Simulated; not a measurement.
# Bridging oxygens in 64SiO₂–25Y₂O₃–11Al₂O₃ (mol %) glass

A 64SiO₂–25Y₂O₃–11Al₂O₃ (mol %) glass at 3.51 g/cm³. 164 atoms were melted at 5000 K with the pair potential of Pedone and co-workers (2006) and cooled to 300 K at 1000 K/ps; then Y took the place of Er. After that the atoms were relaxed with LDA in the fixed cell. At this density LDA finds a pressure of −5.0 GPa: the cell would rather shrink.

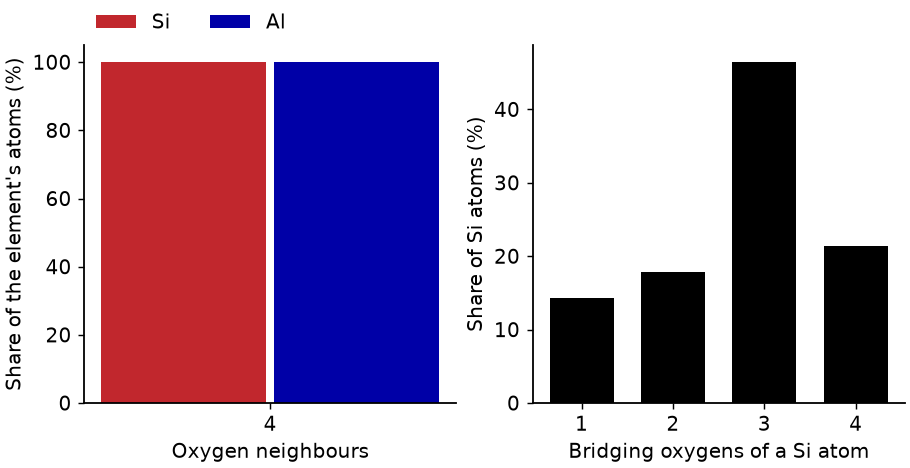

All 28 Si atoms have four oxygen neighbours. All 10 Al atoms have four oxygen neighbours. Bonds to Y aren't counted here. An oxygen bridges where it is bound to two or more Si or Al atoms: 52 of the 104 oxygens do, 46 hang on one such atom and 6 on none. On average a Si atom has 2.75 bridging oxygens. Neighbouring units (each a Si or Al atom with its oxygens) share one corner each, never an edge.

Values given without a source come from calculations.

Run time: 14 min on 4 threads of Arm Neoverse V1, shared host (relaxation of atoms, LDA, Y11Al5Si14O52, 164 atoms, k-mesh 1×1×1, cutoff 420 eV).
